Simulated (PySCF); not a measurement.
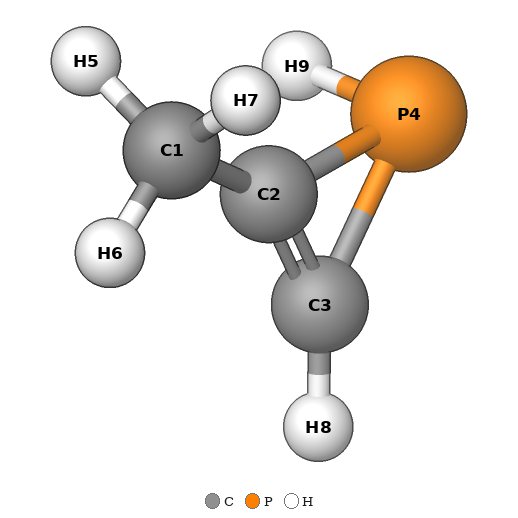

The computed structure is the end point of a GFN2-xTB optimisation. No frequency run is at hand to confirm it as a minimum. Method: B3LYP/pcJ-1 indirect spin-spin coupling, non-relativistic, gas phase (PySCF 2.14.0). Isotopes: 13C, 1H, 31P.

Give the spin–spin coupling constants of these pairs, with the number of bonds between them: C1/C2, C1/H7, C2/C3, C1/C3, C1/P4, C2/H6, H5/H7, H5/H6, C1/H9, C3/H5.

| pair | bonds apart | J (Hz) |
| --- | --- | --- |
| C1, C2 | 1 | 56.3 |
| C1, H7 | 1 | 136.9 |
| C2, C3 | 1 | 80.1 |
| C1, C3 | 2 | −3.6 |
| C1, P4 | 2 | 8.7 |
| C2, H6 | 2 | −5.5 |
| H5, H7 | 2 | −20.4 |
| H5, H6 | 2 | −13.4 |
| C1, H9 | 3 | −1.2 |
| C3, H5 | 3 | 7.8 |

The geometry is semi-empirical. Around P such bond lengths and angles can be off by a tenth of an ångström or more and by several degrees, and values that hang on the shape move with them.

The B3LYP/pcJ-1 indirect spin-spin coupling run behind this (9 atoms in its input) took 29 s (wall time) on one thread of Arm Neoverse N1, with a peak memory of 0.71 GiB. The host was shared, so the time is rough.
